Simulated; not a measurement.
# Calculations on SnH4BrCl

Part 1: Relaxation

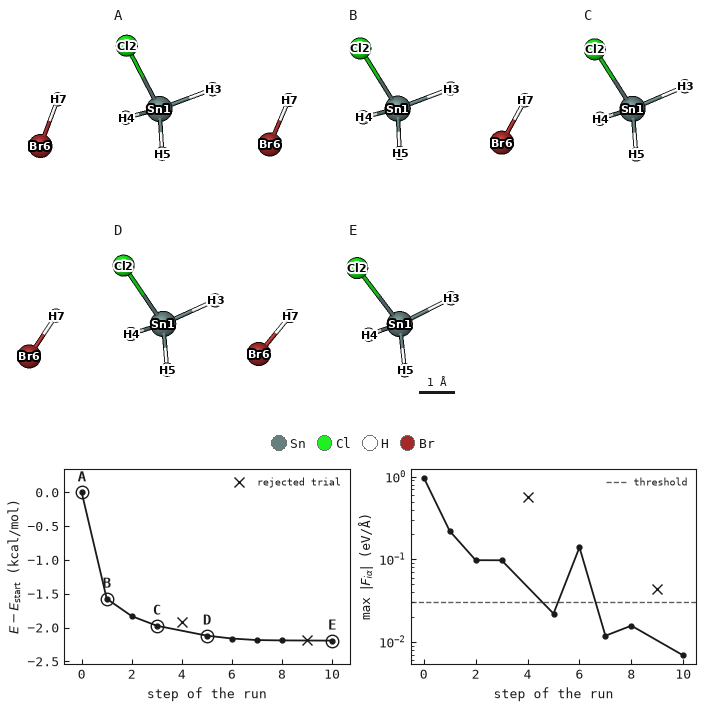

Frames of a relaxation of SnH4BrCl, marked on the history of the run. The picture is a ball-and-stick view, seen at a tilt.

The run was meant to prepare an end point of a later path (reaction) calculation, from a guessed geometry; whether the relaxed structure still is that end point isn't judged here.

Level of theory: RKS B3LYP/def2-SVP. Settings: no spin polarisation; force threshold 0.03 eV/Å; at most 50 steps.

### What happens along the run?

The energy falls by 2.19 kcal/mol in 8 accepted moves (10 points after the start). The largest force component goes from 0.97 to 0.0068 eV/Å. The line search rejected the trial steps at points 4, 9 of the run, counted from 0. The forces were under the threshold at step 5 (counted from 0), but the run went on from there. Br6 moves most after the best rigid fit: 0.61 Å. By element the largest moves are Br 0.61 Å, H 0.26 Å, Cl 0.26 Å, Sn 0.17 Å. Some distances before and after: Br6–H7 1.504 → 1.440 Å, Sn1–Cl2 2.407 → 2.400 Å, Sn1–H3 1.719 → 1.713 Å. From step 0 to 1: Br6 moves most (0.19 Å), energy −1.57 kcal/mol. From step 1 to 3: Br6 moves most (0.12 Å), energy −0.40 kcal/mol. From step 3 to 5: Br6 moves most (0.10 Å), energy −0.15 kcal/mol. From step 5 to 10: Br6 moves most (0.20 Å), energy −0.07 kcal/mol.

Limits of the set-up: the start holds two separate molecules, 2.6 Å apart at their closest, whose relative position is a soft coordinate and is computed without a dispersion correction.

Part 2: Relaxation

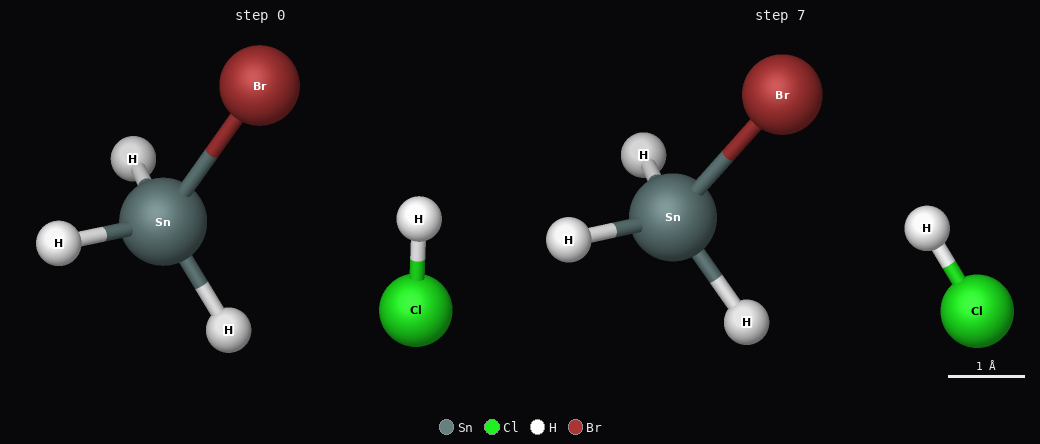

The structure of SnH$_{4}$BrCl before (left) and after (right) a relaxation, at one scale.

The picture is a ball-and-stick view, seen at a tilt.

The run was meant to prepare an end point of a later path (reaction) calculation, from a guessed geometry; whether the relaxed structure still is that end point isn't judged here.

Computed with an electronic-structure code, RKS B3LYP/def2-SVP. Set-up: no spin polarisation; force threshold 0.03 eV/Å; at most 50 steps.

### Describe what moved and what it gained.

Over 6 accepted moves (7 points after the start) the energy falls by 0.202 eV. Largest force component: 1.1 eV/Å at the start, 0.0068 eV/Å at the end. The line search rejected the trial step at point 3 of the run, counted from 0. The atom that moves furthest after the best rigid fit is the Cl atom (0.59 Å). By element the largest moves are Cl 0.59 Å, H 0.23 Å, Sn 0.15 Å, Br 0.13 Å. Near-neighbour distances that change, for instance: Cl–H 1.334 → 1.299 Å, Br–Sn 2.580 → 2.547 Å, H–Sn 1.700 → 1.708 Å. Bond angles that change, for instance: H–Sn–Br 115.5° → 105.5°, H–Sn–Br 102.4° → 105.5°. Cost: 20 s on 2 threads of Arm Neoverse V2, with other jobs on the host, peak memory 0.23 GiB.

Limits of the set-up: the start holds two separate molecules, 2.7 Å apart at their closest, whose relative position is a soft coordinate and is computed without a dispersion correction.

Part 3: Path

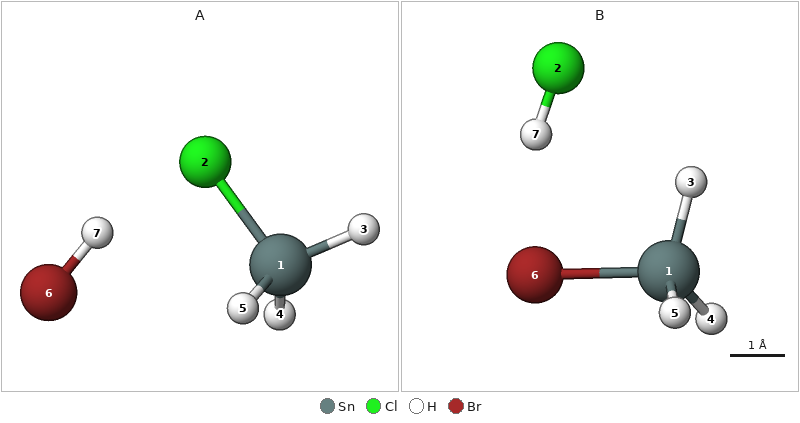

The two relaxed end points of a path for SnH4BrCl, made up at the start of SnH3Cl and HBr. Style: ball-and-stick. Shown at a tilt.

All numbers below come from RKS B3LYP/def2-SVP.

Set-up: 5 movable images; climbing image; force threshold 0.03 eV/Å; iteration limit 60.

Start:
```xyz
7

Sn    0.3372    0.0000   -0.1725
Cl    0.1544    0.0000    2.2205
H     2.0227    0.0000   -0.4773
H    -0.4334    1.4325   -0.7009
H    -0.4334   -1.4325   -0.7009
Br   -3.6507    0.0000    1.7982
H    -2.2775    0.0000    2.2308
```

End:
```xyz
7

Sn   -0.4299    0.0000   -0.6122
Cl   -0.0471    0.0000    3.7053
H     0.8538    0.0000    0.5150
H    -0.5044    1.4250   -1.5597
H    -0.5044   -1.4250   -1.5596
Br   -2.5612    0.0000    0.7819
H    -1.0874    0.0000    2.9272
```

Q: What barrier does the band find between them, and by what path?

A: The energy climbs by 0.91 eV to image 3 and then falls by 0.97 eV, so the end point sits at −0.05 eV. Breaking: Br6–H7 (1.44 → 1.80 at the top → 2.60 Å), Sn1–Cl2 (2.40 → 2.76 at the top → 4.33 Å). Forming: Cl2–H7 (2.43 → 1.48 at the top → 1.30 Å), Sn1–Br6 (4.45 → 2.91 at the top → 2.55 Å). The band converged in 8 iterations. The largest component of the band force went from 4.2 to 0.016 eV/Å. The climbing image converged on the top of the path. Its vibrational analysis gives one imaginary mode (333i cm⁻¹), as a transition state must have.

Energies of the converged images:

```tsv
image	path (Å)	E (eV)
0	0.00	0.000
1	0.63	0.038
2	1.26	0.380
3	1.89	0.915
4	2.56	0.517
5	3.22	0.085
6	3.89	-0.051
```

The geometry at the top of the path:

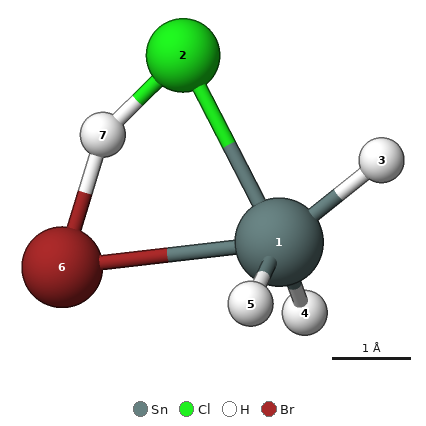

Limits of the set-up: the start holds two separate molecules, 2.4 Å apart at their closest, whose relative position is a soft coordinate and is computed without a dispersion correction.
